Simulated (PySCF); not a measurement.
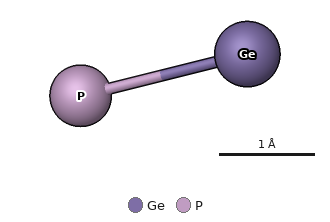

The input geometry (ball-and-stick view, seen at a tilt). Sticks mark near contacts.

**Run report: GeP, single-point calculation**

System: GeP, multiplicity 2.
Method: UHF/cc-pvdz-dk, stability (PySCF 2.14.0).

Input
```python
from pyscf import gto, scf

mol = gto.M(
    atom='Ge 0 0 0; P 0 0 2.002',
    basis='cc-pvdz-dk',
    charge=0,
    spin=1,
    verbose=4,
)
mf = scf.UHF(mol)
mf = mf.sfx2c1e()
mf = mf.density_fit(auxbasis='cc-pvdz-jkfit')
mf.kernel()
mf.stability(internal=True, external=True)
mf.dip_moment()
print('orbital energies (hartree):', [e[max(0, n-3):n+3].round(4) for e, n in zip(mf.mo_energy, mol.nelec)])
```

Launch command:
```bash
OMP_NUM_THREADS=1 python input.py
```

The program's output
```
PySCF version 2.14.0

[INPUT] verbose = 4
[INPUT] num. atoms = 2
[INPUT] num. electrons = 47
[INPUT] charge = 0
[INPUT] spin (= nelec alpha-beta = 2S) = 1
[INPUT] symmetry False subgroup None
[INPUT] Mole.unit = angstrom
[INPUT] Symbol           X                Y                Z      unit          X                Y                Z       unit  Magmom
[INPUT]  1 Ge     0.000000000000   0.000000000000   0.000000000000 AA    0.000000000000   0.000000000000   0.000000000000 Bohr   0.0
[INPUT]  2 P      0.000000000000   0.000000000000   2.002000000000 AA    0.000000000000   0.000000000000   3.783231701379 Bohr   0.0

nuclear repulsion = 126.875654965834
number of shells = 11
number of NR pGTOs = 118
number of NR cGTOs = 45
basis = cc-pvdz-dk
ecp = {}

******** <class 'pyscf.df.df_jk.DFsfX2C1eUHF'> ********
method = DFsfX2C1eUHF
initial guess = minao
damping factor = 0
level_shift factor = 0
DIIS = <class 'pyscf.scf.diis.CDIIS'>
diis_start_cycle = 1
diis_space = 8
diis_damp = 0
SCF conv_tol = 1e-09
SCF conv_tol_grad = None
SCF max_cycles = 50
direct_scf = False
number electrons alpha = 24  beta = 23

******** <class 'pyscf.x2c.sfx2c1e.SpinFreeX2CHelper'> ********
approx = 1e
xuncontract = 1
Set gradient conv threshold to 3.16228e-05
******** <class 'pyscf.df.df.DF'> ********
auxbasis = cc-pvdz-jkfit
init E= -2438.05270111874
  alpha nocc = 24  HOMO = -0.198898931147785  LUMO = 0.00113732912819438
  beta  nocc = 23  HOMO = -0.24187089700344  LUMO = -0.198898931147785

WARN: HOMO -0.198898931147785 >= LUMO -0.198898931147785

cycle= 1 E= -2437.92350499867  delta_E= 0.129  |g|= 0.211  |ddm|= 0.993
  alpha nocc = 24  HOMO = -0.31728289033965  LUMO = 0.036321668118995
  beta  nocc = 23  HOMO = -0.304023153135608  LUMO = -0.0723975405851289
  HOMO = -0.304023153136  LUMO = -0.0723975405851  gap/eV = 6.30285
cycle= 2 E= -2437.93571239196  delta_E= -0.0122  |g|= 0.201  |ddm|= 0.466
  alpha nocc = 24  HOMO = -0.332145381538312  LUMO = 0.0467439149040879
  beta  nocc = 23  HOMO = -0.321036119926589  LUMO = -0.0620468991414223
  HOMO = -0.321036119927  LUMO = -0.0620468991414  gap/eV = 7.04746
cycle= 3 E= -2437.96869163727  delta_E= -0.033  |g|= 0.0271  |ddm|= 0.217
  alpha nocc = 24  HOMO = -0.325296736102567  LUMO = 0.0540174835760261
  beta  nocc = 23  HOMO = -0.317603587930567  LUMO = -0.0429336379258565
  HOMO = -0.317603587931  LUMO = -0.0429336379259  gap/eV = 7.47415
cycle= 4 E= -2437.96985359808  delta_E= -0.00116  |g|= 0.0073  |ddm|= 0.0546
  alpha nocc = 24  HOMO = -0.327174880224092  LUMO = 0.0516114021661032
  beta  nocc = 23  HOMO = -0.320487045231291  LUMO = -0.0431634581916731
  HOMO = -0.320487045231  LUMO = -0.0431634581917  gap/eV = 7.54636
cycle= 5 E= -2437.96992967756  delta_E= -7.61e-05  |g|= 0.00202  |ddm|= 0.0141
  alpha nocc = 24  HOMO = -0.326565742527597  LUMO = 0.0513034304699858
  beta  nocc = 23  HOMO = -0.319996117341239  LUMO = -0.0427358528132629
  HOMO = -0.319996117341  LUMO = -0.0427358528133  gap/eV = 7.54464
cycle= 6 E= -2437.96993962172  delta_E= -9.94e-06  |g|= 0.00108  |ddm|= 0.00445
  alpha nocc = 24  HOMO = -0.326788140167949  LUMO = 0.0512504188043923
  beta  nocc = 23  HOMO = -0.320048692562836  LUMO = -0.0426473017712843
  HOMO = -0.320048692563  LUMO = -0.0426473017713  gap/eV = 7.54848
cycle= 7 E= -2437.96994604056  delta_E= -6.42e-06  |g|= 0.00102  |ddm|= 0.00314
  alpha nocc = 24  HOMO = -0.326845681291185  LUMO = 0.0512420918355692
  beta  nocc = 23  HOMO = -0.31997943587736  LUMO = -0.042615208279883
  HOMO = -0.319979435877  LUMO = -0.0426152082799  gap/eV = 7.54747
cycle= 8 E= -2437.96994997066  delta_E= -3.93e-06  |g|= 0.00104  |ddm|= 0.00185
  alpha nocc = 24  HOMO = -0.326517804632733  LUMO = 0.0512916099616153
  beta  nocc = 23  HOMO = -0.320196813601058  LUMO = -0.0426172746120981
  HOMO = -0.320196813601  LUMO = -0.0426172746121  gap/eV = 7.55332
cycle= 9 E= -2437.96993565677  delta_E= 1.43e-05  |g|= 0.000908  |ddm|= 0.00727
  alpha nocc = 24  HOMO = -0.325954008828375  LUMO = 0.0513761698932328
  beta  nocc = 23  HOMO = -0.320826555703226  LUMO = -0.0426817488442746
  HOMO = -0.320826555703  LUMO = -0.0426817488443  gap/eV = 7.56871
cycle= 10 E= -2437.96991753262  delta_E= 1.81e-05  |g|= 0.000535  |ddm|= 0.0152
  alpha nocc = 24  HOMO = -0.325492679964743  LUMO = 0.0514890429234785
  beta  nocc = 23  HOMO = -0.321356937633159  LUMO = -0.0426617962218097
  HOMO = -0.321356937633  LUMO = -0.0426617962218  gap/eV = 7.58368
cycle= 11 E= -2437.96991306121  delta_E= 4.47e-06  |g|= 0.000143  |ddm|= 0.012
  alpha nocc = 24  HOMO = -0.325397603372314  LUMO = 0.0515024856221726
  beta  nocc = 23  HOMO = -0.321441279593383  LUMO = -0.042648983791731
  HOMO = -0.321441279593  LUMO = -0.0426489837917  gap/eV = 7.58632
cycle= 12 E= -2437.96991298983  delta_E= 7.14e-08  |g|= 4.26e-05  |ddm|= 0.00222
  alpha nocc = 24  HOMO = -0.325392623963689  LUMO = 0.0515022454587208
  beta  nocc = 23  HOMO = -0.321449721400277  LUMO = -0.0426425039428064
  HOMO = -0.3214497214  LUMO = -0.0426425039428  gap/eV = 7.58673
cycle= 13 E= -2437.96991299563  delta_E= -5.79e-09  |g|= 1.33e-05  |ddm|= 0.000271
  alpha nocc = 24  HOMO = -0.325394343792078  LUMO = 0.051500971453184
  beta  nocc = 23  HOMO = -0.321450813356291  LUMO = -0.0426428204257783
  HOMO = -0.321450813356  LUMO = -0.0426428204258  gap/eV = 7.58675
cycle= 14 E= -2437.9699129961  delta_E= -4.75e-10  |g|= 4.02e-06  |ddm|= 5.24e-05
  alpha nocc = 24  HOMO = -0.325394748360158  LUMO = 0.0515009804258548
  beta  nocc = 23  HOMO = -0.321450876072147  LUMO = -0.0426424518388999
  HOMO = -0.321450876072  LUMO = -0.0426424518389  gap/eV = 7.58676
```

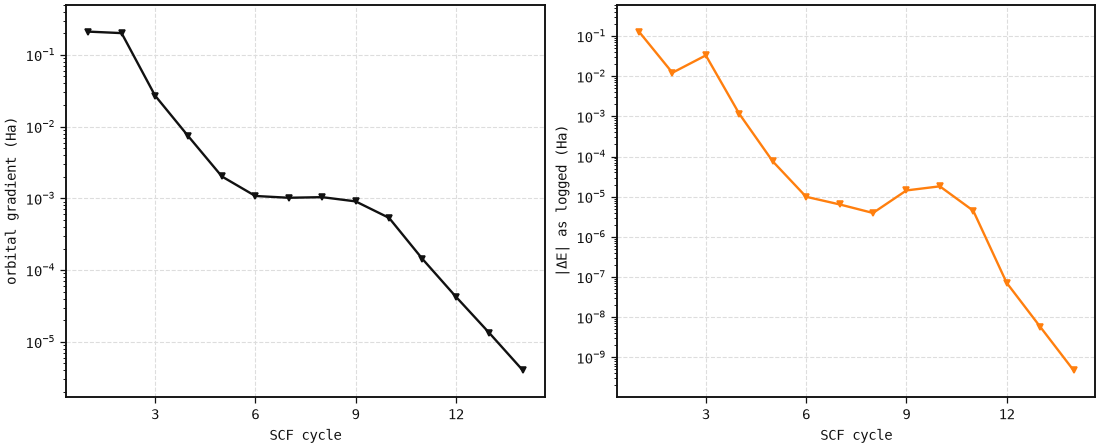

Convergence of the self-consistent field: orbital gradient and size of the energy change against the SCF cycle. The residual falls almost steadily, with no more than small rises.

```
Extra cycle  E= -2437.96991299613  delta_E= -2.91e-11  |g|= 2.68e-06  |ddm|= 8.01e-06
converged SCF energy = -2437.96991299613  <S^2> = 0.77894091  2S+1 = 2.0287345
uhf_internal: lowest eigs of H = [-0.04921675 -0.04104171 -0.04103826]
<class 'pyscf.df.df_jk.DFsfX2C1eUHF'> wavefunction has an internal instability
uhf_real2complex: lowest eigs of H = [-0.00208762 -0.0020855   0.06203714]
<class 'pyscf.df.df_jk.DFsfX2C1eUHF'> wavefunction has an real -> complex instability
uhf_external: lowest eigs of H = [-0.02985125 -0.02982321 -0.02423379]
<class 'pyscf.df.df_jk.DFsfX2C1eUHF'> wavefunction has an UHF/UKS -> GHF/GKS instability
Dipole moment(X, Y, Z, Debye): -0.00000,  0.00000, -1.81568
orbital energies (hartree): [array([-0.3953, -0.3254, -0.3254,  0.0375,  0.0375,  0.1741]), array([-0.4826, -0.3215, -0.3215, -0.0426,  0.0515,  0.0515])]
```

Results in brief

- outcome: converged
- SCF energy: −2437.969913 hartree
- ⟨S²⟩: 0.779
- stability analysis: internal: unstable; real -> complex: unstable; UHF/UKS -> GHF/GKS: unstable
- dipole moment: 1.82 D
- hardware: 1 CPU thread, shared host
- wall time: 1.7 s

Hardware: one thread of AMD EPYC 9R14. The machine was shared with other jobs.
